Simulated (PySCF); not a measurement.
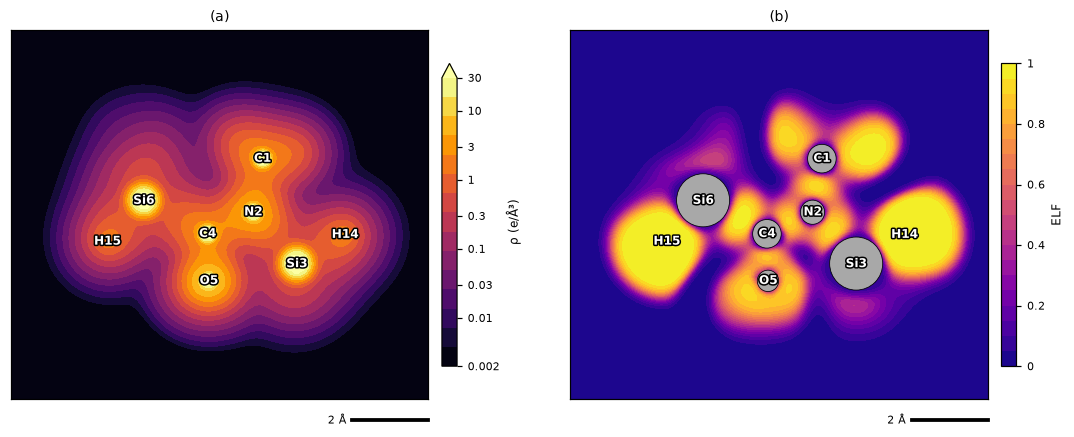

*C$_{2}$H$_{12}$N$_{2}$OSi$_{3}$. (a) electron density; (b) electron localisation function on the plane of atoms C1, N2 and C4. Grey discs cover the atomic cores in the ELF map.*

Geometry: GFN2-xTB.

Method: PBE0/pcSseg-1, SCF density, gas phase, non-relativistic (PySCF 2.14.0).

```yaml
atoms:
  - { symbol: C, position_ang: [-1.1084, -0.6310, 1.3342] }
  - { symbol: N, position_ang: [-1.3219, 0.0964, 0.1163] }
  - { symbol: Si, position_ang: [-2.8073, 0.8411, -0.5156] }
  - { symbol: C, position_ang: [-0.3985, 0.3252, -0.8130] }
  - { symbol: O, position_ang: [-0.8136, 0.9649, -1.7924] }
  - { symbol: Si, position_ang: [1.4429, -0.1518, -0.7369] }
  - { symbol: N, position_ang: [1.4545, -1.8438, -0.3618] }
  - { symbol: Si, position_ang: [2.5906, 0.9390, 0.9464] }
  - { symbol: H, position_ang: [-0.0955, -0.4730, 1.7079] }
  - { symbol: H, position_ang: [-1.8244, -0.2847, 2.0775] }
  - { symbol: H, position_ang: [-1.2580, -1.7032, 1.1804] }
  - { symbol: H, position_ang: [-3.2608, 0.1401, -1.7055] }
  - { symbol: H, position_ang: [-2.6587, 2.2859, -0.5768] }
  - { symbol: H, position_ang: [-3.7283, 0.5158, 0.5900] }
  - { symbol: H, position_ang: [1.9292, 0.1581, -2.0942] }
  - { symbol: H, position_ang: [0.8656, -2.4692, -0.8909] }
  - { symbol: H, position_ang: [2.3375, -2.2939, -0.1805] }
  - { symbol: H, position_ang: [1.8038, 1.9806, 1.6156] }
  - { symbol: H, position_ang: [3.8083, 1.5868, 0.4505] }
  - { symbol: H, position_ang: [3.0379, 0.0277, 2.0072] }
```

What does the map show?

The section cuts through C, N, Si, O and H sites. C–O (1.24 Å): ρ is about 3.1 e/Å³ halfway; the ELF peaks at about 0.85 between the atoms (a short, strongly polar bond). C–N (1.33 Å): ρ is about 2.5 e/Å³ halfway; the ELF peaks at about 0.90 between the atoms: localised, covalent bonding. C–Si (1.90 Å): the density is about 0.93 e/Å³ at the midpoint; the ELF peaks at about 1 between the atoms: localised, covalent bonding. C–N (1.43 Å): ρ is about 1.9 e/Å³ halfway; the ELF peaks at about 0.95 between the atoms; localised, covalent bonding. The ELF also peaks beside O5, away from the bonds: lone-pair regions.

Cost: the PBE0/pcSseg-1 NMR shielding run behind this (20 atoms in its input) needed 2.6 min on one thread of Intel Xeon at 2.5 GHz, with a peak memory of 1 GiB. The host was shared with other jobs.
